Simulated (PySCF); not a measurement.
# Run report: Dy⁶⁴⁺, atomic calculation

Dy⁶⁴⁺, configuration 1s2, multiplicity 1. Computed at this level: unrestricted HF, even-tempered 17s7p4d3f3g2h, non-relativistic, point nucleus (PySCF).

**Input**
```python
from pyscf import gto, scf, dft, mp, cc
mol = gto.M(atom="Dy 0 0 0", charge=64, spin=0, symmetry="D2h",
            basis=gto.etbs([(0, 17, 170, 2), (1, 7, 260, 2.2), (2, 4, 780, 2.2), (3, 3, 1200, 2.2), (4, 3, 1700, 2.2), (5, 2, 2600, 2.2)]))
mf = scf.UHF(mol)
mf.irrep_nelec = {'Ag': (1, 1)}
mf.kernel()
```

The script is an equivalent of what the driver set up; the driver started from orbitals of its own, so the log can be shorter than this script's would be, and it computed the properties (radii, ⟨L²⟩, response) afterwards. It held the occupations shell by shell, which the script's counts by irreducible representation don't always enforce.

**The program's output (extracts)**
```
damping factor = 0
level_shift factor = 0
DIIS = <class 'pyscf.scf.diis.CDIIS'>
diis_start_cycle = 1
diis_space = 10
diis_damp = 0
SCF conv_tol = 1e-09
SCF conv_tol_grad = None
number electrons alpha = 1  beta = 1
cycle= 1 E= -4314.85976497778  delta_E= 9.09e-13  |g|= 5.69e-09  |ddm|= 1.52e-10
converged SCF energy = -4314.85976497778  <S^2> = 0  2S+1 = 1
```

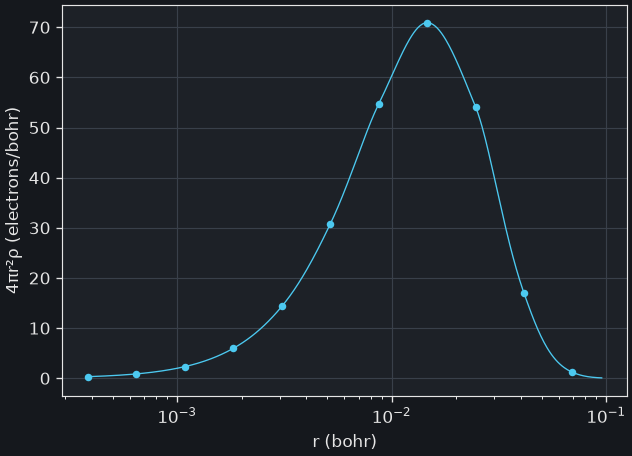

Spherically averaged radial density 4πr²ρ of the mean field; markers are the stored points, which are sparse, and the line is a monotone interpolation between them. The largest stored value is 70.9 electrons/bohr at r = 0.015 bohr. Root-mean-square radii of the shells: 1s 0.0264 bohr.

**Summary**

```
                                             quantity                      value
                                              outcome                  converged
                                         total energy         −4314.8598 hartree
                                       kinetic energy          4314.8560 hartree
−E/T (1 by the virial theorem at the basis-set limit)                     1.0000
                                       SCF iterations                          1
                                             hardware  1 CPU thread, shared host
                                             CPU time    2.6 s (integrals apart)
```

**Notes**

Relativity is left out, which matters for an atom this heavy.
